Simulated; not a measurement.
## Simulated STM of Ag(110)-(2x1)-S, hollow site

What would an STM show on Ag(110)-(2x1)-S, hollow site at several biases?

Program: an electronic-structure code. Level of theory: plane-wave DFT, PBE-D3(BJ), built-in PAW, in the first sound run; inputs show where later runs differ. Results are calculated unless marked as measured.

## Step 1: The structure

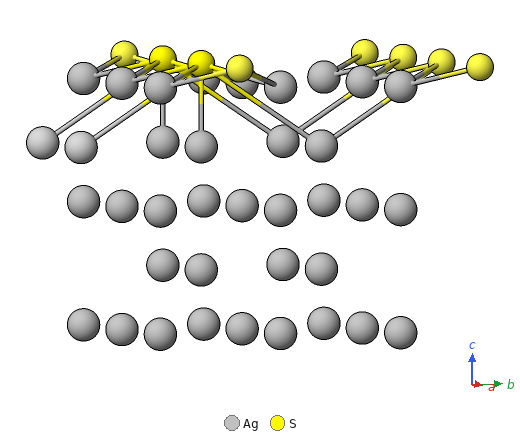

Start, viewed from the side, with the c axis up; silver light grey, sulfur yellow. 2×1×1 cells are drawn. Some periodic images of atoms are drawn too.

The cell holds 11 atoms: 10 Ag and 1 S. Its edges and angles: a = 4.090 Å, b = 5.784 Å, c = 23.284 Å, α = 90.0°, β = 90.0°, γ = 90.0°. Vacuum lies along c.

## Step 2: Relaxing the slab

The structure is relaxed first, because levels and dipoles at a surface follow the positions of the outer atoms.

input.yaml reads:

```yaml
crystal:
  lattice:
    - [4.09, 0.0, 0.0]
    - [0.0, 5.7841334701, 0.0]
    - [0.0, 0.0, 23.2841334701]
  atoms:
    - { symbol: Ag, position: [0.0, 0.0, 0.3650554577] }
    - { symbol: Ag, position: [0.0, 0.5, 0.3650554577] }
    - { symbol: Ag, position: [0.5, 0.25, 0.4271592662] }
    - { symbol: Ag, position: [0.5, 0.75, 0.4271592662] }
    - { symbol: Ag, position: [0.0, 0.0, 0.4892630748] }
    - { symbol: Ag, position: [0.0, 0.5, 0.4892630748] }
    - { symbol: Ag, position: [0.5, 0.25, 0.5513668833] }
    - { symbol: Ag, position: [0.5, 0.75, 0.5513668833] }
    - { symbol: Ag, position: [0.0, 0.0, 0.6134706919] }
    - { symbol: Ag, position: [0.0, 0.5, 0.6134706919] }
    - { symbol: S, position: [0.5, 0.25, 0.6349445423] }
kpoints:
  mp_grid: { grid: [7, 5, 1] }
hamiltonian:
  xc: pbe
  dispersion: d3bj
scf:
  occupations: { method: fermi_dirac, width: 0.1 }
  convergence: { dr2_threshold: 1.0e-08 }
efield:
  axis: 3
  dipole_correction: true
  ramp_position: 0.97
  ramp_width: 0.06
relax:
  f_tol: 0.015
  max_steps: 90
  constraints: [{ sites: [0, 1, 2, 3] }]
output:
  write_potential: true
  write_density: true
  volumetric_format: npy
```

Run with:

```bash
$ dft run input.yaml --threads 4 --pin off --max-ram 6144MiB --backend cpu --events-out ev --progress --plain --runs-dir out
```

Numbers of over 12 decimals in the logs are rounded to 6 here.

Log:

```text
Engine: dft, aarch64-unknown-linux-gnu
Pseudopotentials: kind: paw
Pseudopotential: Ag, paw, valence charge 19, recommended cutoff 420 eV (normal), Ag.paw
Pseudopotential: S, paw, valence charge 6, recommended cutoff 420 eV (normal), S.paw
Functional definition: PBE
  parameter kappa = 0.804
  parameter beta = 0.066725
  exchange = pbe_x(kappa = kappa, mu = beta*pi^2/3)
  correlation = pbe_c(beta = beta)
Crystal: 11 atoms, lattice volume = 550.835 Å³
Basis set: ecut = 420 eV, 10779 PW (Γ), exchange–correlation on 60×80×320 points (8 copies of the dense FFT grid, shifted against one another)
Bands: 118, of which v1, the nominal top of the filled ones, is band 98 counted from 1 (97 counted from 0)
Symmetry: 4 space group operations
Space group: Pmm2 (ITA 25), of the structure as read, at distance tolerance 8.2e-5 Å
k-points: 12 of 35
Non-local potential: Ag, projectors of the file, l = 0: 3, l = 1: 2, l = 2: 2, l = 3: 1
Non-local potential: S, projectors of the file, l = 0: 2, l = 1: 2, l = 2: 2
PAW form: soft (Blöchl's): semilocal exchange-correlation on the pseudo side does not see the compensation charge
PAW one-centre angular grid: Ag, 590 points (default); XC on 64 Gauss nodes
PAW one-centre angular grid: S, 110 points (default); XC on 64 Gauss nodes
Initial density: superposition of atomic densities (neutral atoms: chi_scale 0, normalization atom), corrected by the library's trained network
Initial wavefunctions: pseudopotential atomic-orbital guess
Functional: x = pbe(κ = 0.804, μ = 0.219515), c = pbe(β = 0.066725)
SCF iter   1: F=—  HF=-76808.219172 eV  |F-HF|=—  |Δ(HF+E_count)|=         —  Δρ=2.74e-3  dr2=6.10e-1  ethr=1.77e-3  p=-0.114 e·Å  D=-3.75e-2 V/Å  ΔV_dip=0.87 eV  dr2_dipole=2.56e-1  V_vac-E_F(+/−)=4.83/3.95 eV  ⟨swp⟩=7.6  Hψ=5864  notcnv=0  defer=59
efield: sawtooth ramp at fractional position 0.9700 (set: `efield.ramp_position`, or a place that a band, a saddle search or an elastic batch's reference lends), width 0.0600; the density the first Hamiltonian is built on has a dipole p = -0.114 e·Å; the dipole correction subtracts the counter field D = -3.75e-2 V/Å, which shifts the + side's vacuum level by +0.87 eV against the − side's; the planar-averaged density in the ramp window peaks in size at 5.5e-6 e/Å³
preconditioner: auto → LDOS  [metal: Δε(μ)=0.100 eV  Ē_g=9.129 eV  σ=0.100 eV  W_gap=0.23  n_scr=118 (ndim 8)  ℏωp=17.0 eV  f_vac=0.617  D(μ)=3.37/eV (n_scr^D=6)  β→1.0]
SCF iter   2: F=—  HF=-76808.208823 eV  |F-HF|=—  |Δ(HF+E_count)|=   1.03e-2  Δρ=1.87e-3  dr2=3.68e-2  ethr=3.11e-4  p=-0.058 e·Å  D=-1.89e-2 V/Å  ΔV_dip=0.44 eV  dr2_dipole=5.49e-3  V_vac-E_F(+/−)=4.73/4.29 eV  ⟨swp⟩=2.1  Hψ=2387  notcnv=0  defer=104
SCF iter   3: F=—  HF=-76808.202316 eV  |F-HF|=—  |Δ(HF+E_count)|=   6.51e-3  Δρ=8.51e-4  dr2=5.80e-3  ethr=1.88e-5  p=-0.067 e·Å  D=-2.19e-2 V/Å  ΔV_dip=0.51 eV  dr2_dipole=2.34e-4  V_vac-E_F(+/−)=4.72/4.22 eV  ⟨swp⟩=2.9  Hψ=2494  notcnv=0  defer=104
SCF iter   4: F=—  HF=-76808.200843 eV  |F-HF|=—  |Δ(HF+E_count)|=   1.47e-3  Δρ=1.52e-4  dr2=2.37e-4  ethr=2.96e-6  p=-0.067 e·Å  D=-2.19e-2 V/Å  ΔV_dip=0.51 eV  dr2_dipole=5.48e-5  V_vac-E_F(+/−)=4.74/4.23 eV  ⟨swp⟩=2.9  Hψ=2479  notcnv=0  defer=104
SCF iter   5: F=—  HF=-76808.200819 eV  |F-HF|=—  |Δ(HF+E_count)|=   2.46e-5  Δρ=6.58e-5  dr2=3.04e-5  ethr=1.21e-7  p=-0.066 e·Å  D=-2.17e-2 V/Å  ΔV_dip=0.51 eV  dr2_dipole=1.78e-7  V_vac-E_F(+/−)=4.73/4.23 eV  ⟨swp⟩=3.5  Hψ=2764  notcnv=0  defer=104
SCF iter   6: F=—  HF=-76808.200934 eV  |F-HF|=—  |Δ(HF+E_count)|=   1.16e-4  Δρ=2.01e-5  dr2=2.86e-6  ethr=1.55e-8  p=-0.066 e·Å  D=-2.17e-2 V/Å  ΔV_dip=0.51 eV  dr2_dipole=7.53e-9  V_vac-E_F(+/−)=4.73/4.23 eV  ⟨swp⟩=2.2  Hψ=2012  notcnv=0  defer=104
SCF iter   7: F=—  HF=-76808.200953 eV  |F-HF|=—  |Δ(HF+E_count)|=   1.87e-5  Δρ=7.04e-6  dr2=3.03e-7  ethr=1.46e-9  p=-0.066 e·Å  D=-2.17e-2 V/Å  ΔV_dip=0.51 eV  dr2_dipole=9.21e-11  V_vac-E_F(+/−)=4.73/4.23 eV  ⟨swp⟩=2.0  Hψ=2333  notcnv=0  defer=103
SCF iter   8: F=—  HF=-76808.200953 eV  |F-HF|=—  |Δ(HF+E_count)|=   3.66e-7  Δρ=2.53e-6  dr2=3.71e-8  ethr=1.55e-10  p=-0.066 e·Å  D=-2.17e-2 V/Å  ΔV_dip=0.51 eV  dr2_dipole=1.86e-10  V_vac-E_F(+/−)=4.73/4.23 eV  ⟨swp⟩=2.0  Hψ=2151  notcnv=0  defer=103
SCF iter   9: F=-76808.200953 eV  HF=-76808.200953 eV  |F-HF|=1.67e-8  |Δ(HF+E_count)|=   4.65e-8  Δρ=9.33e-7  dr2=5.29e-9  ethr=5.10e-12  p=-0.066 e·Å  D=-2.17e-2 V/Å  ΔV_dip=0.51 eV  dr2_dipole=4.54e-11  V_vac-E_F(+/−)=4.73/4.23 eV  ⟨swp⟩=9.2  Hψ=8980  notcnv=0
SCF 1 converged in 9 iterations: F = -76808.200953 eV  dr2 = 5.29e-9
  greatest PAW one-centre occupation: 1.000 electrons in one spin orbital (limit 2), on the Ag atom at site 2 (counted from 0), in its partial waves of l = 0
relax step   1: F+E_penalty+E_count = -76808.20095333 eV  Δ(F+E_penalty+E_count) = +0.000e0 eV  max|allowed force component| = 1.005e1 eV/Å  Δτ_max = 0.0000 Å  (9 SCF iters, accepted)
Initial density: handed on by an earlier stage of this run
Initial wavefunctions: those handed on with the density
iter 1 solved again at ethr=2.30e-4 eV; its pass at ethr=3.10e-3 eV (dr2=4.51e-1 eV) is discarded
SCF iter   1: F=—  HF=-76809.968392 eV  |F-HF|=—  |Δ(HF+E_count)|=         —  Δρ=5.83e-3  dr2=4.57e-1  ethr=2.30e-4  p=-0.066 e·Å  D=-2.17e-2 V/Å  ΔV_dip=0.51 eV  dr2_dipole=1.34e-1  V_vac-E_F(+/−)=4.83/4.32 eV  ⟨swp⟩=1.8  Hψ=5606  notcnv=0  defer=109
efield: sawtooth ramp at fractional position 0.9700 (set: `efield.ramp_position`, or a place that a band, a saddle search or an elastic batch's reference lends), width 0.0600; the density the first Hamiltonian is built on has a dipole p = -0.066 e·Å; the dipole correction subtracts the counter field D = -2.17e-2 V/Å, which shifts the + side's vacuum level by +0.51 eV against the − side's; the planar-averaged density in the ramp window peaks in size at 3.9e-7 e/Å³
preconditioner: auto → LDOS  [metal: Δε(μ)=0.022 eV  Ē_g=9.020 eV  σ=0.100 eV  W_gap=0.05  n_scr=118 (ndim 8)  ℏωp=17.0 eV  f_vac=0.612  D(μ)=3.01/eV (n_scr^D=6)  β→1.0]
SCF iter   2: F=—  HF=-76809.965286 eV  |F-HF|=—  |Δ(HF+E_count)|=   3.11e-3  Δρ=6.32e-3  dr2=2.37e-1  ethr=2.30e-4  p=-0.135 e·Å  D=-4.43e-2 V/Å  ΔV_dip=1.03 eV  dr2_dipole=1.93e-2  V_vac-E_F(+/−)=5.17/4.14 eV  ⟨swp⟩=2.2  Hψ=2556  notcnv=0  defer=109
SCF iter   3: F=—  HF=-76809.913755 eV  |F-HF|=—  |Δ(HF+E_count)|=   5.15e-2  Δρ=6.49e-4  dr2=3.14e-3  ethr=1.21e-4  p=-0.114 e·Å  D=-3.74e-2 V/Å  ΔV_dip=0.87 eV  dr2_dipole=4.56e-4  V_vac-E_F(+/−)=5.07/4.20 eV  ⟨swp⟩=2.1  Hψ=2939  notcnv=0  defer=105
[...]
SCF iter   5: F=—  HF=-76810.051378 eV  |F-HF|=—  |Δ(HF+E_count)|=   1.74e-4  Δρ=5.14e-5  dr2=2.01e-5  ethr=3.58e-7  p=-0.136 e·Å  D=-4.46e-2 V/Å  ΔV_dip=1.04 eV  dr2_dipole=4.96e-7  V_vac-E_F(+/−)=5.21/4.17 eV  ⟨swp⟩=2.2  Hψ=2012  notcnv=0  defer=106
SCF iter   6: F=—  HF=-76810.051491 eV  |F-HF|=—  |Δ(HF+E_count)|=   1.13e-4  Δρ=1.95e-5  dr2=2.51e-6  ethr=1.02e-8  p=-0.136 e·Å  D=-4.46e-2 V/Å  ΔV_dip=1.04 eV  dr2_dipole=2.10e-9  V_vac-E_F(+/−)=5.21/4.17 eV  ⟨swp⟩=3.2  Hψ=2843  notcnv=0  defer=106
SCF iter   7: F=—  HF=-76810.051538 eV  |F-HF|=—  |Δ(HF+E_count)|=   4.79e-5  Δρ=4.45e-6  dr2=1.92e-7  ethr=1.28e-9  p=-0.136 e·Å  D=-4.46e-2 V/Å  ΔV_dip=1.04 eV  dr2_dipole=8.78e-10  V_vac-E_F(+/−)=5.21/4.17 eV  ⟨swp⟩=2.1  Hψ=2214  notcnv=0  defer=105
SCF iter   8: F=-76810.051539 eV  HF=-76810.051539 eV  |F-HF|=2.74e-8  |Δ(HF+E_count)|=   1.68e-7  Δρ=1.22e-6  dr2=6.77e-9  ethr=5.10e-12  p=-0.136 e·Å  D=-4.46e-2 V/Å  ΔV_dip=1.04 eV  dr2_dipole=8.01e-13  V_vac-E_F(+/−)=5.21/4.17 eV  ⟨swp⟩=8.0  Hψ=9789  notcnv=0
SCF 3 converged in 8 iterations: F = -76810.051539 eV  dr2 = 6.77e-9
relax step   3: F+E_penalty+E_count = -76810.05153869 eV  Δ(F+E_penalty+E_count) = -1.384e-1 eV  max|allowed force component| = 7.154e-1 eV/Å  Δτ_max = 0.1800 Å  (8 SCF iters, accepted)
[...]
relax step   4: F+E_penalty+E_count = -76810.08482775 eV  Δ(F+E_penalty+E_count) = -3.329e-2 eV  max|allowed force component| = 5.848e-2 eV/Å  Δτ_max = 0.0869 Å  (8 SCF iters, accepted)
SCF iter   1: F=—  HF=-76810.086852 eV  |F-HF|=—  |Δ(HF+E_count)|=         —  Δρ=4.27e-4  dr2=1.77e-3  ethr=1.61e-5  p=-0.154 e·Å  D=-5.04e-2 V/Å  ΔV_dip=1.17 eV  dr2_dipole=5.04e-4  V_vac-E_F(+/−)=5.33/4.16 eV  ⟨swp⟩=2.9  Hψ=2639  notcnv=0  defer=106
efield: sawtooth ramp at fractional position 0.9700 (set: `efield.ramp_position`, or a place that a band, a saddle search or an elastic batch's reference lends), width 0.0600; the density the first Hamiltonian is built on has a dipole p = -0.154 e·Å; the dipole correction subtracts the counter field D = -5.04e-2 V/Å, which shifts the + side's vacuum level by +1.17 eV against the − side's; the planar-averaged density in the ramp window peaks in size at 4.5e-7 e/Å³
preconditioner: auto → LDOS  [metal: Δε(μ)=0.102 eV  Ē_g=8.973 eV  σ=0.100 eV  W_gap=0.24  n_scr=118 (ndim 8)  ℏωp=17.0 eV  f_vac=0.607  D(μ)=3.23/eV (n_scr^D=6)  β→1.0]
SCF iter   2: F=—  HF=-76810.086724 eV  |F-HF|=—  |Δ(HF+E_count)|=   1.28e-4  Δρ=3.11e-4  dr2=8.56e-4  ethr=9.05e-7  p=-0.148 e·Å  D=-4.86e-2 V/Å  ΔV_dip=1.13 eV  dr2_dipole=8.94e-5  V_vac-E_F(+/−)=5.30/4.17 eV  ⟨swp⟩=2.0  Hψ=2513  notcnv=0  defer=106
SCF iter   3: F=—  HF=-76810.086505 eV  |F-HF|=—  |Δ(HF+E_count)|=   2.19e-4  Δρ=7.21e-5  dr2=5.99e-5  ethr=4.37e-7  p=-0.150 e·Å  D=-4.94e-2 V/Å  ΔV_dip=1.15 eV  dr2_dipole=5.82e-6  V_vac-E_F(+/−)=5.31/4.16 eV  ⟨swp⟩=2.0  Hψ=2189  notcnv=0  defer=106
SCF iter   4: F=—  HF=-76810.086579 eV  |F-HF|=—  |Δ(HF+E_count)|=   7.37e-5  Δρ=1.76e-5  dr2=2.84e-6  ethr=3.05e-8  p=-0.150 e·Å  D=-4.92e-2 V/Å  ΔV_dip=1.15 eV  dr2_dipole=2.94e-8  V_vac-E_F(+/−)=5.31/4.16 eV  ⟨swp⟩=3.0  Hψ=2577  notcnv=0  defer=106
SCF iter   5: F=—  HF=-76810.086631 eV  |F-HF|=—  |Δ(HF+E_count)|=   5.21e-5  Δρ=4.59e-6  dr2=1.05e-7  ethr=1.45e-9  p=-0.150 e·Å  D=-4.92e-2 V/Å  ΔV_dip=1.15 eV  dr2_dipole=4.14e-11  V_vac-E_F(+/−)=5.31/4.16 eV  ⟨swp⟩=2.5  Hψ=2161  notcnv=0  defer=106
SCF iter   6: F=—  HF=-76810.086631 eV  |F-HF|=—  |Δ(HF+E_count)|=   1.58e-7  Δρ=1.92e-6  dr2=2.04e-8  ethr=5.10e-12  p=-0.150 e·Å  D=-4.92e-2 V/Å  ΔV_dip=1.15 eV  dr2_dipole=6.49e-10  V_vac-E_F(+/−)=5.31/4.16 eV  ⟨swp⟩=9.8  Hψ=9460  notcnv=0
SCF iter   7: F=-76810.086631 eV  HF=-76810.086631 eV  |F-HF|=1.14e-8  |Δ(HF+E_count)|=   3.85e-8  Δρ=4.92e-7  dr2=1.06e-9  ethr=5.10e-12  p=-0.150 e·Å  D=-4.92e-2 V/Å  ΔV_dip=1.15 eV  dr2_dipole=1.05e-11  V_vac-E_F(+/−)=5.31/4.16 eV  ⟨swp⟩=8.2  Hψ=8319  notcnv=0
SCF 5 converged in 7 iterations: F = -76810.086631 eV  dr2 = 1.06e-9
relax step   5: F+E_penalty+E_count = -76810.08663093 eV  Δ(F+E_penalty+E_count) = -1.803e-3 eV  max|allowed force component| = 8.982e-3 eV/Å  Δτ_max = 0.0178 Å  (7 SCF iters, accepted)
NSCF: frozen V_eff on 12 k-points
the band table was solved once a step of the walk had ended and its energy, with any forces and stress, was formed, with the checks that follow a solve (7809 applications of the Hamiltonian). They found nothing against the state; the energy, forces and stress were not computed again (output.eigenvalues in the input reference)
SCF converged after 7 iterations
Free energy (F): -76810.086631 eV
Harris-Foulkes:  -76810.086631 eV  (|F-HF|=1.14e-8)
Internal energy: -76809.979791 eV  (E = F + TS)
E sigma→0 (E₀):  -76810.033211 eV
Entropy (-TS):   -0.106840 eV (-9.713 meV/atom)
Fermi energy:    2.501356 eV
Dipole field:    D = -0.049205 V/Å  (p = -0.149784 e·Å, saw-weighted, corrected)
Work function:   Φ+ = 5.3085 eV   Φ− = 4.1628 eV
Levels:          The Fermi level and band energies are counted from a zero that moves with the ramp; work functions are not
--- Per-component energies (eV) ---
  E_band       = -5144.928810
  E_kinetic    = 5377.862532
  E_local      = -285865.222695  (includes V_loc(G=0)·N_el)
  E_nonlocal   = 832.547942
  E_hartree    = 140533.440931
  E_xc         = -1941.003069
  E_vxc        = -2429.631764  (∫ρ·V_xc dr)
  E_paw        = -39624.133065  (= ΣΔE_a)
  E_vpaw       = -4126.231307  (= ΣTr[D̂ρ^β])
  E_aug_tail   = 0.003224  (compensation charges beyond the density's cutoff)
  E_efield     = 0.003685  (sawtooth field / dipole correction)
  E_vefield    = -1.138772  (∫n·V_field dr)
  E_ewald      = 103880.962023
  E_disp       = -4.441299  (pairwise vdW)
  E_smearing   = -0.106840  (= −TS)
  E_closure    = -0.000000  (closes the sum)
  Σ components = -76810.086631   (vs F -76810.086631, Δ=0.00e0)
--- Forces (eV/Å), atoms counted from 1 ---
  atom   1  Ag     0.00000000     0.06760743     0.20616964
  atom   2  Ag     0.00000000    -0.06760743     0.20616964
  atom   3  Ag    -0.00000000     0.00000000    -0.21711077
  atom   4  Ag    -0.00000000     0.00000000    -0.20484263
  atom   5  Ag     0.00000000     0.00043443    -0.00074841
  atom   6  Ag    -0.00000000    -0.00043443    -0.00074841
  atom   7  Ag     0.00000000     0.00000000     0.00383860
  atom   8  Ag     0.00000000     0.00000000     0.00462659
  atom   9  Ag    -0.00000000    -0.00898164    -0.00202319
  atom  10  Ag     0.00000000     0.00898164    -0.00202319
  atom  11  S      0.00000000     0.00000000     0.00669324
  max |Σ_I F_I| component: 1.11e-6 eV/Å
--- Band table (eV; the first three rows and the last of 12) ---
  k-point 0: bands = [... 94 lower, 1.2080, 1.6839, 1.8580, 2.4327, 2.4726, 3.5017, 3.6589, 3.9497, ... 16 higher]
  k-point 1: bands = [... 94 lower, 0.7562, 1.1061, 1.8816, 2.0318, 2.5958, 3.9203, 4.4398, 4.7402, ... 16 higher]
  k-point 2: bands = [... 94 lower, -0.2605, 0.9237, 1.6056, 2.2723, 2.7499, 4.0441, 4.7127, 5.7305, ... 16 higher]
  k-point 11: bands = [... 94 lower, 0.8707, 1.2561, 1.5927, 1.9078, 2.4834, 2.9317, 3.5299, 4.2063, ... 16 higher]
--- Relaxed structure (5 steps of the walk, 5 accepted, 0 SCFs on fresh bases) ---
  F+E_penalty+E_count = -76810.08663093 eV   max|allowed force component| = 8.982e-3 eV/Å
  atoms:
    - { symbol: Ag, position: [0.0, 0.0, 0.365055] }
    - { symbol: Ag, position: [0.0, 0.5, 0.365055] }
    - { symbol: Ag, position: [0.5, 0.25, 0.427159] }
    - { symbol: Ag, position: [0.5, 0.75, 0.427159] }
    - { symbol: Ag, position: [6.9824976981088785e-19, -0.00434132, 0.490000] }
    - { symbol: Ag, position: [6.982497698108877e-19, 0.504341, 0.490000] }
    - { symbol: Ag, position: [0.5, 0.25, 0.547102] }
    - { symbol: Ag, position: [0.5, 0.75, 0.554769] }
    - { symbol: Ag, position: [2.5670662433989598e-18, -0.00313831, 0.616178] }
    - { symbol: Ag, position: [2.5670662433989598e-18, 0.503138, 0.616178] }
    - { symbol: S, position: [0.5, 0.25, 0.654189] }
```

The job ended after 1.9 min (4 threads of Arm Neoverse V1, shared host; peak memory 1.7 GiB).

The steps of the relaxation:

| step | energy less that of the first step (eV) | largest force component (eV/Å) |
| --- | --- | --- |
| 1 | 0.0000 | 10.0533 |
| 2 | -1.7122 | 1.7572 |
| 3 | -1.8506 | 0.7154 |
| 4 | -1.8839 | 0.0585 |
| 5 | -1.8857 | 0.0090 |

The run keeps the 4 symmetry operations that it works with, so distortions that break them were not tested.

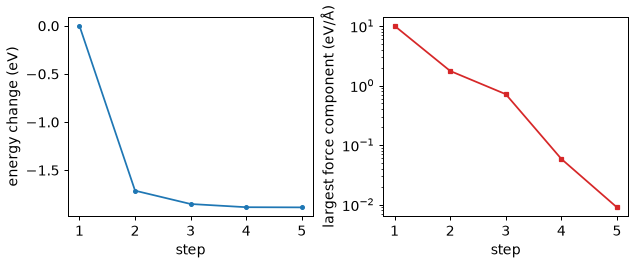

Energy and largest force along the relaxation.

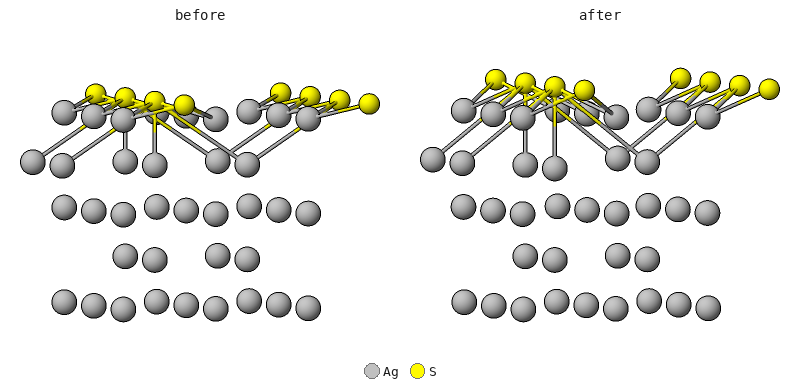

The structure before and after the relaxation, drawn at the same scale.

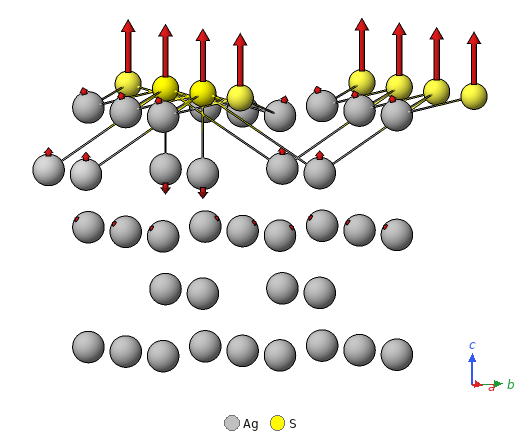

Displacements in the relaxation, exaggerated; the longest in the cell stands for 0.45 Å. 2×1×1 cells are drawn. Some periodic images of atoms are drawn too.

The atoms that moved most (Å):

| atom | dx | dy | dz | length |
| --- | --- | --- | --- | --- |
| S11 | 0.000 | 0.000 | 0.448 | 0.448 |
| Ag7 | 0.000 | 0.000 | -0.099 | 0.099 |
| Ag8 | 0.000 | 0.000 | 0.079 | 0.079 |
| Ag10 | 0.000 | 0.018 | 0.063 | 0.066 |
| Ag9 | 0.000 | -0.018 | 0.063 | 0.066 |
| Ag6 | 0.000 | 0.025 | 0.017 | 0.030 |
| Ag5 | 0.000 | -0.025 | 0.017 | 0.030 |

This step gave:

```yaml
energy_at_zero_smearing: -76810.0332 eV
work_function_upper_face: 5.309 eV
work_function_lower_face: 4.163 eV
dipole_along_the_normal: -0.1498 e·Å
step_between_the_vacuum_levels: 1.146 eV
```

The relaxation took 5 steps and lowered the energy by 1.9 eV; the largest force on the free atoms ends at 0.0090 eV/Å.

The work function of the upper face is 5.31 eV.

[end of part 1 of 3]

[Logs are printed without paths, hosts, clocks, repeated set-up lines and the standing remarks that a program may print on its own settings, such as how far it seeks lower states.]

[Hosts, paths, dates, database ids (printed as entryN), source tags and the programs' standing remarks are cut or masked in the printed files.]
